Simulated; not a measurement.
H$_{2}$···H$_{3}$OSi (doublet)

Input file:

```
crystal:
  periodic: [false, false, false]
  atoms:
    - {symbol: H, position_ang: [-1.535232, -1.556884, 1.463714]}
    - {symbol: Si, position_ang: [0.258210, 0.670791, -0.215195]}
    - {symbol: O, position_ang: [0.651846, 0.900579, -1.802827]}
    - {symbol: H, position_ang: [-1.719086, -2.047033, 1.997285]}
    - {symbol: H, position_ang: [0.143378, 2.032073, 0.372520]}
    - {symbol: H, position_ang: [1.308227, -0.124181, 0.496171]}
    - {symbol: H, position_ang: [0.892659, 0.124656, -2.311567]}
basis:
  gaussian: {orbitals: def2-TZVPP}
magnetization: {spin_polarized: true, initial_magnetization: 1}
hamiltonian: {xc: pbe0, dispersion: d4}
output: {orbitals: {seedname: orbitals}}
```

Launched as:

```sh
dft run in.yaml --threads 2 --pin off --events-out ev --progress --plain --max-ram 4352MiB
```

The product side of a reaction path; geometry: PBE0-D4/def2-TZVP.

Computed with UKS PBE0-D4/def2-TZVPP.

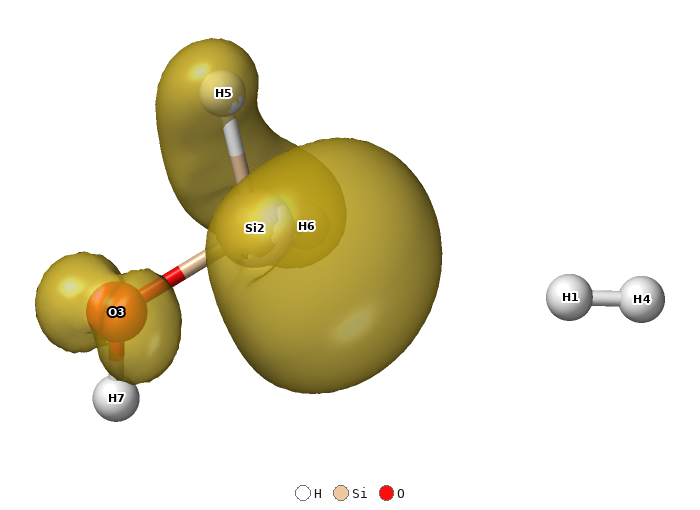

Figure 1. Isosurface of the spin density at +0.02 e/Å³ (yellow), seen across its widest extent.

Question: Which atoms carry the spin?

Answer: The unpaired spin (1 electron) lies mostly on Si2 (about 0.8) and O3 (about 0.1), in electrons by Hirshfeld's partition.

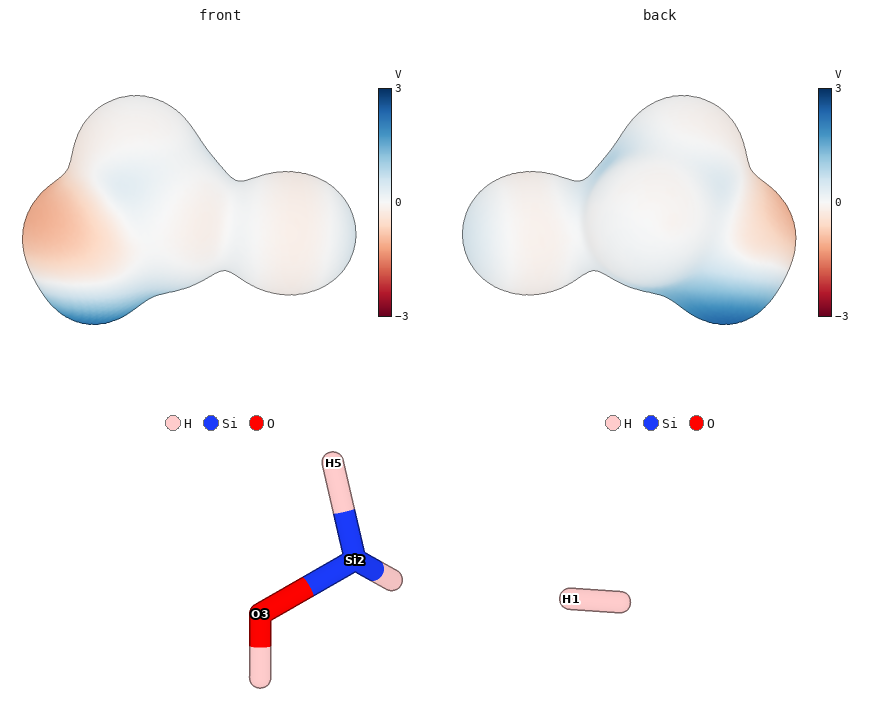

Figure 2. The electrostatic potential painted on the density surface at 0.001 e/bohr³, seen from the front and from behind; the colour scale runs from red (negative) to blue (positive). The bare structure is drawn below in the same view.

Question: Where is the surface potential most negative and most positive?

Answer: The most negative region (about −1.0 V, or −23 kcal/mol for a unit charge) lies over O3, the most positive (about +2.2 V, or +51 kcal/mol for a unit charge) over H7. O3 is a likely acceptor of a hydrogen bond.

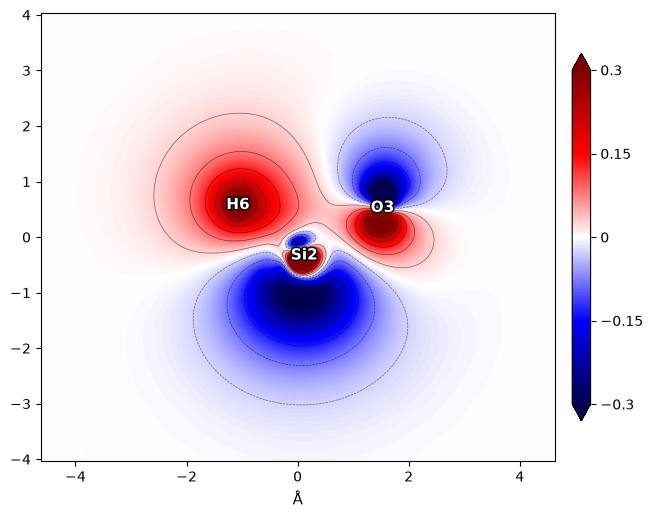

Figure 3. The HOMO (α) on the plane of atoms O3, Si2 and H6 (values in Å⁻³ᐟ²; the overall sign is arbitrary).

Question: What is the character of this orbital?

Answer: It lies mainly on Si2 (about 70 %), O3 (about 10 %), H6 (about 10 %) and H5 (about 5 %). Its energy is −5.92 eV.

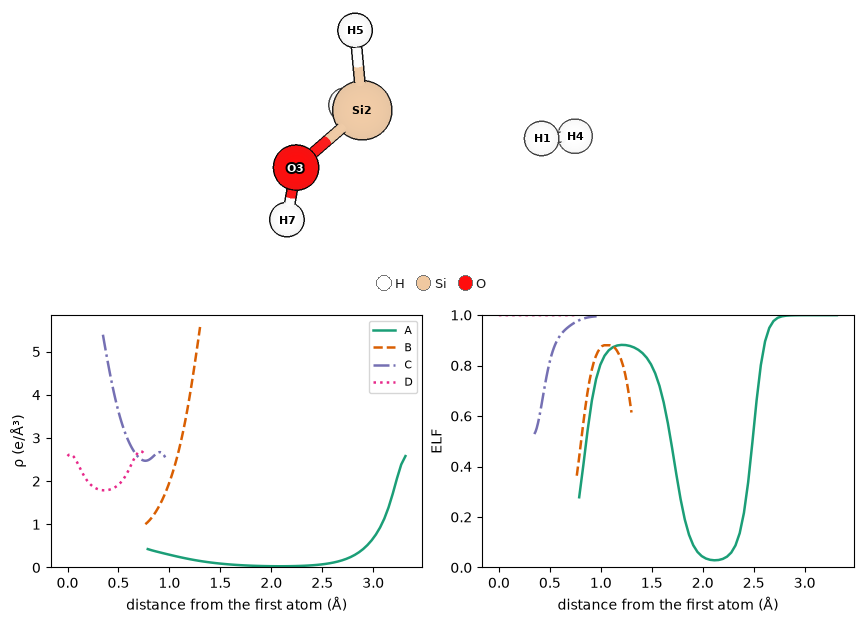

Figure 4. Electron density and electron localisation function along straight lines between neighbouring atoms. The curves leave out the atomic cores. The structure is drawn too.

Question: Which curve belongs to which contact (H–H, O–H, Si–H and Si–O)? The first atom named is at distance zero.

Answer: Curve A: Si2···H1 (3.32 Å): the density falls to about 0.03 e/Å³ on the way; the ELF dips to about 0 between them; a non-bonded, intermolecular contact. Curve B: Si–O (1.65 Å): ρ at the midpoint is about 1.2 e/Å³; the ELF peaks at about 0.90 between the atoms: a polar covalent bond. Curve C: O–H (0.96 Å): the density is about 3.8 e/Å³ at the midpoint; the ELF climbs to about 1 towards the hydrogen, as it does in any bond to H (an ordinary covalent bond to hydrogen). Curve D: H–H (0.75 Å): ρ at the midpoint is about 1.8 e/Å³; the ELF is about 1 at the midpoint.

Time and hardware: the PBE0-D4/def2-TZVPP run behind this (7 atoms in its input) took 1.7 s of wall time on 2 threads of Arm Neoverse V2. The host was shared, so the time is rough. The program was a development build.
